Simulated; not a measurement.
# Ytterbium, bcc under RPBE: ground state and equation of state, part 2 of 2

Aim: take ytterbium in the bcc structure, relax it, solve it on a dense k-mesh, then scale the cell to 7 volumes from 88 to 112 % of the relaxed one and try a fit of the equation of state. Spin polarisation is left out. The k-meshes are 10×10×10 for the relaxation; 17×17×17 for the dense run; 12×12×12 for the volumes.

DFT, RPBE, plane waves (420 eV) with PAW, scalar-relativistic. Earlier steps stand in the parts before.

**4. Equation of state: 88 %**

input.yaml reads:

```yaml
crystal:
  lattice:
    - [-2.0249293787, 2.0249293787, 2.0249293787]
    - [2.0249293787, -2.0249293787, 2.0249293787]
    - [2.0249293787, 2.0249293787, -2.0249293787]
  atoms:
    - { symbol: Yb, position: [0.0, 0.0, 0.0] }
hamiltonian:
  xc: rpbe
  pseudopotentials:
    kind: paw
    paw:
      Yb: "pseudopotentials/Yb.paw"
basis:
  ecutwfc: 420
  fft_grid_basis: typed
kpoints:
  mp_grid: { grid: [12, 12, 12], shift: [0, 0, 0] }
magnetization:
  spin_polarized: false
scf:
  occupations: { method: fermi_dirac, width: 0.1 }
  lower_state_search: "off"
output:
  stress: true
```

Log, shortened:

```text
Warning: RAYON_NUM_THREADS=2 ignored (pool sized by the plan → 2); use --threads N
[...]
Pseudopotentials: kind: paw
Pseudopotential: Yb, paw, valence charge 24, recommended cutoff 420 eV (normal), <dir>
Functional definition: RPBE
[...]
Crystal: 1 atoms, lattice volume = 33.212 Å³
Basis set: ecut = 420 eV, 627 PW (Γ)
Bands: 16, of which v1, the nominal top of the filled ones, is band 12 counted from 1 (11 counted from 0)
Symmetry: 48 space group operations
Space group: Im-3m (ITA 229), of the structure as read, at distance tolerance 3.2e-5 Å
k-points: 72 of 1728
[...]
SCF iter   1: F=—  HF=-13807.206192 eV  |F-HF|=—  |Δ(HF+E_count)|=         —  Δρ=1.35e-2  dr2=5.04e-2  ethr=1.77e-3  ⟨swp⟩=5.2  Hψ=5668  notcnv=0
[...]
SCF iter   8: F=-13807.195832 eV  HF=-13807.195832 eV  |F-HF|=1.66e-9  |Δ(HF+E_count)|=   1.72e-8  Δρ=1.69e-6  dr2=6.75e-10  ethr=2.89e-10  ⟨swp⟩=4.3  Hψ=4102  notcnv=0
[...]
SCF converged after 8 iterations
Free energy (F): -13807.195832 eV
[...]
E sigma→0 (E₀):  -13807.158041 eV
Entropy (-TS):   -0.075581 eV (-75.581 meV/atom)
Fermi energy:    11.781995 eV
[...]
--- Stress (GPa, compression-positive) ---
        2.653496      -0.000000      -0.000000
       -0.000000       2.653496      -0.000000
        0.000000       0.000000       2.653496
  P = ⅓ Tr σ = 2.6535 GPa (26.535 kbar)
```

Wall time 0.81 s (2 threads of Intel Xeon 6975P-C (Granite Rapids), shared host); peak memory 0.37 GiB.

**5. Equation of state: 92 %**

input.yaml: that of step 4 with these lines changed.

```diff
@@ -2,5 +2,5 @@
   lattice:
-    - [-2.0249293787, 2.0249293787, 2.0249293787]
-    - [2.0249293787, -2.0249293787, 2.0249293787]
-    - [2.0249293787, 2.0249293787, -2.0249293787]
+    - [-2.0551566617, 2.0551566617, 2.0551566617]
+    - [2.0551566617, -2.0551566617, 2.0551566617]
+    - [2.0551566617, 2.0551566617, -2.0551566617]
   atoms:
```

Log, shortened:

```text
Warning: RAYON_NUM_THREADS=2 ignored (pool sized by the plan → 2); use --threads N
[...]
[... 3 set-up lines as earlier in the session ...]
[...]
Crystal: 1 atoms, lattice volume = 34.721 Å³
Basis set: ecut = 420 eV, 675 PW (Γ)
Bands: 16, of which v1, the nominal top of the filled ones, is band 12 counted from 1 (11 counted from 0)
[... 1 set-up line as earlier in the session ...]
Space group: Im-3m (ITA 229), of the structure as read, at distance tolerance 3.3e-5 Å
k-points: 72 of 1728
[...]
SCF iter   1: F=—  HF=-13807.227257 eV  |F-HF|=—  |Δ(HF+E_count)|=         —  Δρ=1.32e-2  dr2=5.18e-2  ethr=1.77e-3  ⟨swp⟩=5.4  Hψ=5605  notcnv=0
[...]
SCF iter   8: F=-13807.215557 eV  HF=-13807.215557 eV  |F-HF|=2.39e-9  |Δ(HF+E_count)|=   1.31e-8  Δρ=2.99e-6  dr2=1.92e-9  ethr=3.33e-10  ⟨swp⟩=4.7  Hψ=4265  notcnv=0
[...]
SCF converged after 8 iterations
Free energy (F): -13807.215557 eV
[...]
E sigma→0 (E₀):  -13807.176583 eV
Entropy (-TS):   -0.077949 eV (-77.949 meV/atom)
Fermi energy:    11.210699 eV
[...]
--- Stress (GPa, compression-positive) ---
        1.569060       0.000000       0.000000
       -0.000000       1.569060      -0.000000
       -0.000000      -0.000000       1.569060
  P = ⅓ Tr σ = 1.5691 GPa (15.691 kbar)
```

It took 0.83 s on 2 threads of Intel Xeon 6975P-C (Granite Rapids), shared host; peak memory 0.37 GiB.

**6. Equation of state: 96 %**

input.yaml: that of step 5 with these lines changed.

```diff
@@ -2,5 +2,5 @@
   lattice:
-    - [-2.0551566617, 2.0551566617, 2.0551566617]
-    - [2.0551566617, -2.0551566617, 2.0551566617]
-    - [2.0551566617, 2.0551566617, -2.0551566617]
+    - [-2.0845200097, 2.0845200097, 2.0845200097]
+    - [2.0845200097, -2.0845200097, 2.0845200097]
+    - [2.0845200097, 2.0845200097, -2.0845200097]
   atoms:
@@ -25 +25,5 @@
   stress: true
+  write_density: true
+  write_potential: true
+  elf: true
+  volumetric_format: npy
```

Log, shortened:

```text
Warning: RAYON_NUM_THREADS=2 ignored (pool sized by the plan → 2); use --threads N
[...]
[... 3 set-up lines as earlier in the session ...]
[...]
Crystal: 1 atoms, lattice volume = 36.231 Å³
Basis set: ecut = 420 eV, 683 PW (Γ)
Bands: 16, of which v1, the nominal top of the filled ones, is band 12 counted from 1 (11 counted from 0)
[... 2 set-up lines as earlier in the session ...]
k-points: 72 of 1728
[...]
SCF iter   1: F=—  HF=-13807.239179 eV  |F-HF|=—  |Δ(HF+E_count)|=         —  Δρ=1.23e-2  dr2=4.77e-2  ethr=1.77e-3  ⟨swp⟩=5.3  Hψ=5614  notcnv=0
[...]
SCF iter   8: F=-13807.226038 eV  HF=-13807.226038 eV  |F-HF|=1.33e-9  |Δ(HF+E_count)|=   1.47e-8  Δρ=3.27e-6  dr2=2.08e-9  ethr=1.88e-10  ⟨swp⟩=8.6  Hψ=7897  notcnv=0
[...]
SCF converged after 8 iterations
Free energy (F): -13807.226038 eV
[...]
E sigma→0 (E₀):  -13807.185825 eV
Entropy (-TS):   -0.080427 eV (-80.427 meV/atom)
Fermi energy:    10.684397 eV
[...]
--- Stress (GPa, compression-positive) ---
        0.684744      -0.000000      -0.000000
       -0.000000       0.684744      -0.000000
        0.000000      -0.000000       0.684744
  P = ⅓ Tr σ = 0.6847 GPa (6.847 kbar)
--- Band table (eV; the first three rows and the last of 72) ---
  k-point 0: bands = ["-41.0769", "-13.2763", "-13.2763", "-13.2763", "5.5441", "10.0956", "10.0956", "10.0956", "10.2162", "10.2162", "10.2162", "10.2426", "13.6294", "13.6294", "13.6294", "15.4862"]
[...]
```

Wall time 1.2 s (2 threads of Intel Xeon 6975P-C (Granite Rapids), shared host); peak memory 0.39 GiB.

**7. Equation of state: 100 %**

input.yaml: that of step 6 with these lines changed.

```diff
@@ -2,5 +2,5 @@
   lattice:
-    - [-2.0845200097, 2.0845200097, 2.0845200097]
-    - [2.0845200097, -2.0845200097, 2.0845200097]
-    - [2.0845200097, 2.0845200097, -2.0845200097]
+    - [-2.1130786272, 2.1130786272, 2.1130786272]
+    - [2.1130786272, -2.1130786272, 2.1130786272]
+    - [2.1130786272, 2.1130786272, -2.1130786272]
   atoms:
@@ -25,5 +25 @@
   stress: true
-  write_density: true
-  write_potential: true
-  elf: true
-  volumetric_format: npy
```

Log, shortened:

```text
Warning: RAYON_NUM_THREADS=2 ignored (pool sized by the plan → 2); use --threads N
[...]
[... 3 set-up lines as earlier in the session ...]
[...]
Crystal: 1 atoms, lattice volume = 37.740 Å³
Basis set: ecut = 420 eV, 683 PW (Γ)
Bands: 16, of which v1, the nominal top of the filled ones, is band 12 counted from 1 (11 counted from 0)
[... 2 set-up lines as earlier in the session ...]
k-points: 72 of 1728
[...]
SCF iter   1: F=—  HF=-13807.242811 eV  |F-HF|=—  |Δ(HF+E_count)|=         —  Δρ=1.10e-2  dr2=3.97e-2  ethr=1.77e-3  ⟨swp⟩=5.1  Hψ=5551  notcnv=0
[...]
SCF iter   8: F=-13807.228977 eV  HF=-13807.228977 eV  |F-HF|=1.46e-11  |Δ(HF+E_count)|=   3.00e-9  Δρ=1.96e-6  dr2=6.26e-10  ethr=1.34e-10  ⟨swp⟩=4.7  Hψ=4367  notcnv=0
[...]
SCF converged after 8 iterations
Free energy (F): -13807.228977 eV
[...]
E sigma→0 (E₀):  -13807.187445 eV
Entropy (-TS):   -0.083063 eV (-83.063 meV/atom)
Fermi energy:    10.197538 eV
[...]
--- Stress (GPa, compression-positive) ---
       -0.036557      -0.000000       0.000000
       -0.000000      -0.036557      -0.000000
        0.000000       0.000000      -0.036557
  P = ⅓ Tr σ = -0.0366 GPa (-0.366 kbar)
```

It took 0.83 s on 2 threads of Intel Xeon 6975P-C (Granite Rapids), shared host; peak memory 0.38 GiB.

**8. Equation of state: 104 %**

input.yaml: that of step 7 with these lines changed.

```diff
@@ -2,5 +2,5 @@
   lattice:
-    - [-2.1130786272, 2.1130786272, 2.1130786272]
-    - [2.1130786272, -2.1130786272, 2.1130786272]
-    - [2.1130786272, 2.1130786272, -2.1130786272]
+    - [-2.1408854821, 2.1408854821, 2.1408854821]
+    - [2.1408854821, -2.1408854821, 2.1408854821]
+    - [2.1408854821, 2.1408854821, -2.1408854821]
   atoms:
@@ -25 +25,5 @@
   stress: true
+  write_density: true
+  write_potential: true
+  elf: true
+  volumetric_format: npy
```

Log, shortened:

```text
Warning: RAYON_NUM_THREADS=2 ignored (pool sized by the plan → 2); use --threads N
[...]
[... 3 set-up lines as earlier in the session ...]
[...]
Crystal: 1 atoms, lattice volume = 39.250 Å³
Basis set: ecut = 420 eV, 767 PW (Γ)
Bands: 16, of which v1, the nominal top of the filled ones, is band 12 counted from 1 (11 counted from 0)
[... 2 set-up lines as earlier in the session ...]
k-points: 72 of 1728
[...]
SCF iter   1: F=—  HF=-13807.240451 eV  |F-HF|=—  |Δ(HF+E_count)|=         —  Δρ=9.32e-3  dr2=3.03e-2  ethr=1.77e-3  ⟨swp⟩=5.2  Hψ=5426  notcnv=0
[...]
SCF iter   8: F=-13807.225773 eV  HF=-13807.225773 eV  |F-HF|=1.06e-9  |Δ(HF+E_count)|=   2.52e-8  Δρ=1.70e-6  dr2=6.68e-10  ethr=4.17e-10  ⟨swp⟩=9.7  Hψ=8846  notcnv=0
[...]
SCF converged after 8 iterations
Free energy (F): -13807.225773 eV
[...]
E sigma→0 (E₀):  -13807.182869 eV
Entropy (-TS):   -0.085807 eV (-85.807 meV/atom)
Fermi energy:    9.745547 eV
[...]
--- Stress (GPa, compression-positive) ---
       -0.623610       0.000000       0.000000
        0.000000      -0.623610      -0.000000
       -0.000000       0.000000      -0.623610
  P = ⅓ Tr σ = -0.6236 GPa (-6.236 kbar)
--- Band table (eV; the first three rows and the last of 72) ---
  k-point 0: bands = ["-42.0777", "-14.3225", "-14.3225", "-14.3225", "4.7783", "9.1700", "9.1700", "9.1700", "9.2724", "9.2724", "9.2724", "9.2953", "12.6056", "12.6056", "12.6056", "14.3367"]
[...]
```

Run time: 1.1 s. Hardware: 2 threads of Intel Xeon 6975P-C (Granite Rapids), shared host; peak memory 0.39 GiB.

**9. Equation of state: 108 %**

input.yaml: that of step 8 with these lines changed.

```diff
@@ -2,5 +2,5 @@
   lattice:
-    - [-2.1408854821, 2.1408854821, 2.1408854821]
-    - [2.1408854821, -2.1408854821, 2.1408854821]
-    - [2.1408854821, 2.1408854821, -2.1408854821]
+    - [-2.1679881755, 2.1679881755, 2.1679881755]
+    - [2.1679881755, -2.1679881755, 2.1679881755]
+    - [2.1679881755, 2.1679881755, -2.1679881755]
   atoms:
@@ -25,5 +25 @@
   stress: true
-  write_density: true
-  write_potential: true
-  elf: true
-  volumetric_format: npy
```

Log, shortened:

```text
Warning: RAYON_NUM_THREADS=2 ignored (pool sized by the plan → 2); use --threads N
[...]
[... 3 set-up lines as earlier in the session ...]
[...]
Crystal: 1 atoms, lattice volume = 40.760 Å³
Basis set: ecut = 420 eV, 791 PW (Γ)
Bands: 16, of which v1, the nominal top of the filled ones, is band 12 counted from 1 (11 counted from 0)
[... 2 set-up lines as earlier in the session ...]
k-points: 72 of 1728
[...]
SCF iter   1: F=—  HF=-13807.233328 eV  |F-HF|=—  |Δ(HF+E_count)|=         —  Δρ=7.77e-3  dr2=2.22e-2  ethr=1.77e-3  ⟨swp⟩=5.5  Hψ=5389  notcnv=0
[...]
SCF iter   8: F=-13807.217566 eV  HF=-13807.217566 eV  |F-HF|=2.36e-9  |Δ(HF+E_count)|=   4.97e-8  Δρ=4.02e-6  dr2=5.26e-9  ethr=4.17e-10  ⟨swp⟩=5.0  Hψ=4763  notcnv=0
[...]
SCF converged after 8 iterations
Free energy (F): -13807.217566 eV
[...]
E sigma→0 (E₀):  -13807.173309 eV
Entropy (-TS):   -0.088513 eV (-88.513 meV/atom)
Fermi energy:    9.324663 eV
[...]
--- Stress (GPa, compression-positive) ---
       -1.101537      -0.000000       0.000000
       -0.000000      -1.101537       0.000000
       -0.000000      -0.000000      -1.101537
  P = ⅓ Tr σ = -1.1015 GPa (-11.015 kbar)
```

It took 0.83 s on 2 threads of Intel Xeon 6975P-C (Granite Rapids), shared host; peak memory 0.39 GiB.

**10. Equation of state: 112 %**

input.yaml: that of step 9 with these lines changed.

```diff
@@ -2,5 +2,5 @@
   lattice:
-    - [-2.1679881755, 2.1679881755, 2.1679881755]
-    - [2.1679881755, -2.1679881755, 2.1679881755]
-    - [2.1679881755, 2.1679881755, -2.1679881755]
+    - [-2.1944296617, 2.1944296617, 2.1944296617]
+    - [2.1944296617, -2.1944296617, 2.1944296617]
+    - [2.1944296617, 2.1944296617, -2.1944296617]
   atoms:
```

Log, shortened:

```text
Warning: RAYON_NUM_THREADS=2 ignored (pool sized by the plan → 2); use --threads N
[...]
[... 3 set-up lines as earlier in the session ...]
[...]
Crystal: 1 atoms, lattice volume = 42.269 Å³
Basis set: ecut = 420 eV, 791 PW (Γ)
Bands: 16, of which v1, the nominal top of the filled ones, is band 12 counted from 1 (11 counted from 0)
[... 2 set-up lines as earlier in the session ...]
k-points: 72 of 1728
[...]
SCF iter   1: F=—  HF=-13807.222930 eV  |F-HF|=—  |Δ(HF+E_count)|=         —  Δρ=6.58e-3  dr2=1.68e-2  ethr=1.77e-3  ⟨swp⟩=5.5  Hψ=5420  notcnv=0
[...]
SCF iter   8: F=-13807.205288 eV  HF=-13807.205288 eV  |F-HF|=1.21e-8  |Δ(HF+E_count)|=   7.52e-8  Δρ=6.51e-6  dr2=1.47e-8  ethr=2.87e-10  ⟨swp⟩=4.8  Hψ=4459  notcnv=0
[...]
SCF converged after 8 iterations
Free energy (F): -13807.205288 eV
[...]
E sigma→0 (E₀):  -13807.159793 eV
Entropy (-TS):   -0.090991 eV (-90.991 meV/atom)
Fermi energy:    8.931748 eV
[...]
--- Stress (GPa, compression-positive) ---
       -1.490851       0.000000       0.000000
        0.000000      -1.490851       0.000000
        0.000000       0.000000      -1.490851
  P = ⅓ Tr σ = -1.4909 GPa (-14.909 kbar)
```

It took 0.88 s on 2 threads of Intel Xeon 6975P-C (Granite Rapids), shared host; peak memory 0.38 GiB.

**11. Fitting the volumes**

The cell was scaled evenly, with its shape and the fractional positions fixed.

| V (Å³/atom) | E − E₀ (meV/atom) | P from the stress (GPa) | P from the fit (GPa) |
| --- | --- | --- | --- |
| 33.212 | 29.6 | 2.65 | 2.55 |
| 34.721 | 11.1 | 1.57 | 1.44 |
| 36.231 | 1.8 | 0.68 | 0.54 |
| 37.740 | 0.2 | -0.04 | -0.18 |
| 39.250 | 4.8 | -0.62 | -0.77 |
| 40.760 | 14.3 | -1.10 | -1.24 |
| 42.269 | 27.8 | -1.49 | -1.63 |

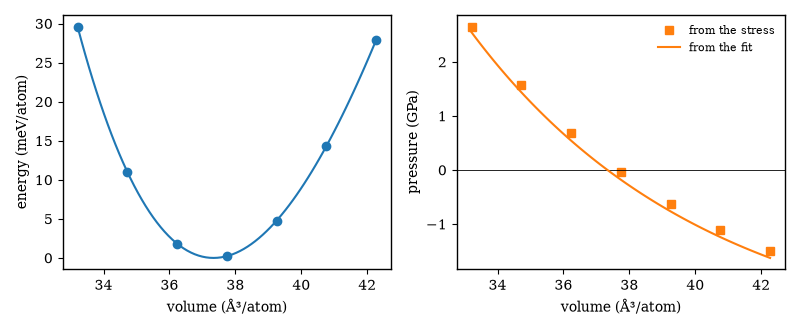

Energy and pressure against volume; the lines are the Birch-Murnaghan fit.

A third-order Birch-Murnaghan fit gives V₀ = 37.337 Å³/atom, B₀ = 17.0 GPa and B₀′ = 4.2; it misses no point by more than 0.04 meV/atom.

The fit is made to E(σ → 0), while the stress belongs to the free energy F; that is one source of the offset between the two pressures.

**12. What came out**

The summary covers parts 1 to 2.

| quantity | value |
| --- | --- |
| space group (spins left aside) | Im-3m (No. 229) |
| conventional cell | a = 4.226 Å |
| volume | 37.740 Å³/atom |
| shortest distance | 3.660 Å |
| gap on the mesh | none (levels filled in part) |
| relative to fcc | +8 meV/atom |
| highest ELF outside the cores | 0.52, 2.32 Å from the nearest atom |
| V₀, B₀, B₀′ | 37.337 Å³/atom, 17.0 GPa, 4.2 |

In words: The relaxation shrank the cell by 8.6 % in volume. Against the reference form of ytterbium (fcc, computed apart with the same settings) it stands 8 meV/atom higher. No gap shows: it is a metal or semimetal at this level. The fitted modulus is 17.0 GPa, a soft solid. Relaxation kept the symmetry; phonons were not checked.
